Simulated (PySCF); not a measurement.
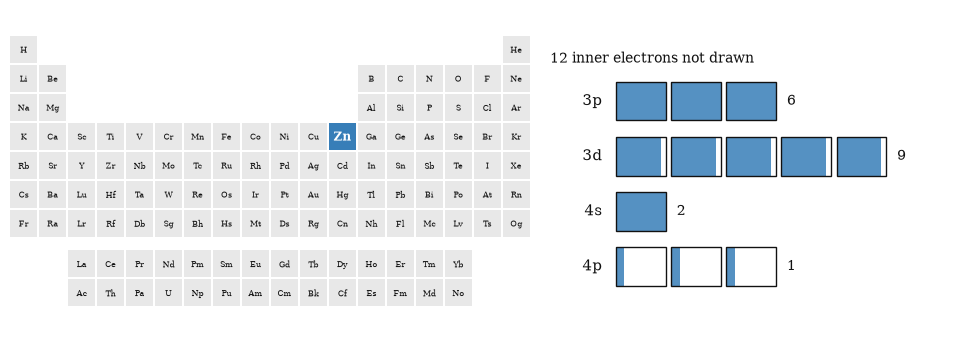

Left, the place of zinc in the periodic table; right, the outer shells of the nominal configuration: a box for each of the 2l + 1 orbitals, shaded by the share of the shell that is filled, with the electron count at the right.

## Atomic calculation for Zn

System: Zn, configuration 1s2 2s2 2p6 3s2 3p6 3d9 4s2 4p1, multiplicity 3.
Method: unrestricted BHandHLYP, aug-cc-pVDZ-DK, spin-free X2C-1e, Gaussian nucleus (PySCF).

The input:
```python
from pyscf import gto, scf, dft, mp, cc
import basis_set_exchange as bse
mol = gto.M(atom="Zn 0 0 0", charge=0, spin=2, symmetry="D2h",
            basis=gto.basis.parse(bse.get_basis("aug-cc-pVDZ-DK", elements=["Zn"], fmt="nwchem")),
            nucmod="G")
mf = dft.UKS(mol, xc="BHANDHLYP").sfx2c1e()
mf.irrep_nelec = {'Ag': (6, 5), 'B1g': (1, 1), 'B2g': (1, 1), 'B3g': (1, 1), 'B1u': (3, 2), 'B2u': (2, 2), 'B3u': (2, 2)}
mf.kernel()
```

The script is an equivalent of what the driver set up; the driver started from orbitals of its own, so the log can be shorter than this script's would be, and it computed the properties (radii, ⟨L²⟩, response) afterwards. It held the occupations shell by shell, which the script's counts by irreducible representation don't always enforce.

Hardware: 1 CPU thread, shared host.

Output (extracts):
```
damping factor = 0
level_shift factor = 0
DIIS = <class 'pyscf.scf.diis.CDIIS'>
diis_start_cycle = 1
diis_space = 10
diis_damp = 0
SCF conv_tol = 1e-09
SCF conv_tol_grad = None
number electrons alpha = 16  beta = 14
XC functionals = BHANDHLYP
    A. D. Becke.,  J. Chem. Phys. 98, 1372 (1993)
    Defined through Gaussian implementation.
cycle= 1 E= -1795.50775051033  delta_E= -0.0345  |g|= 0.0872  |ddm|= 0.617
cycle= 2 E= -1795.55655646245  delta_E= -0.0488  |g|= 0.23  |ddm|= 1.53
cycle= 3 E= -1795.54860542844  delta_E= 0.00795  |g|= 0.157  |ddm|= 0.126
cycle= 4 E= -1795.48651856358  delta_E= 0.0621  |g|= 0.108  |ddm|= 0.753
cycle= 5 E= -1795.48439651347  delta_E= 0.00212  |g|= 0.0676  |ddm|= 0.112
cycle= 6 E= -1795.48303470994  delta_E= 0.00136  |g|= 0.0223  |ddm|= 0.124
cycle= 7 E= -1795.48162075741  delta_E= 0.00141  |g|= 0.0134  |ddm|= 0.25
cycle= 8 E= -1795.48141531412  delta_E= 0.000205  |g|= 0.00809  |ddm|= 0.144
cycle= 9 E= -1795.48117634003  delta_E= 0.000239  |g|= 0.00122  |ddm|= 0.0515
cycle= 10 E= -1795.48117082022  delta_E= 5.52e-06  |g|= 8.36e-05  |ddm|= 0.00869
cycle= 11 E= -1795.48117081094  delta_E= 9.28e-09  |g|= 1.01e-05  |ddm|= 0.000477
cycle= 12 E= -1795.48117081064  delta_E= 3.02e-10  |g|= 3.66e-06  |ddm|= 0.0001
converged SCF energy = -1795.48117081064  <S^2> = 2.0044998  2S+1 = 3.0029984
```

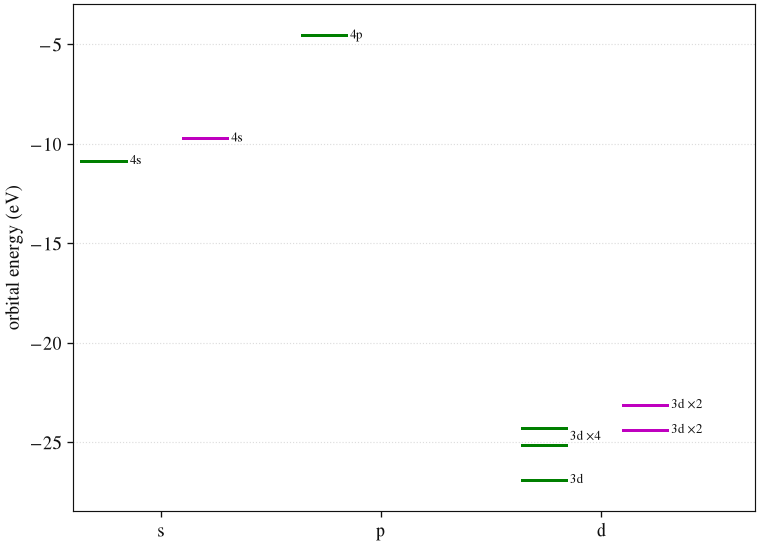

Orbital energies of the mean field, from the top down to −26.9 eV, by angular momentum, α spin at the left of each column and β at the right; ×n counts the orbitals under one label. Empty levels that the record names by l alone aren't drawn. The highest filled orbital is 4p α at −4.54 eV, the lowest empty one d β at −9.28 eV.

Key numbers:

| quantity | value |
| --- | --- |
| outcome | converged |
| total energy | −1795.4812 hartree |
| ⟨S²⟩ | 2.004 |
| ⟨L²⟩ | 8.01 |
| SCF iterations | 12 |
| CPU time | 1.4 s (integrals apart) |

Notes:

This is not the ground configuration of the species. ⟨L²⟩ departs from that of the intended term, so the determinant mixes terms.
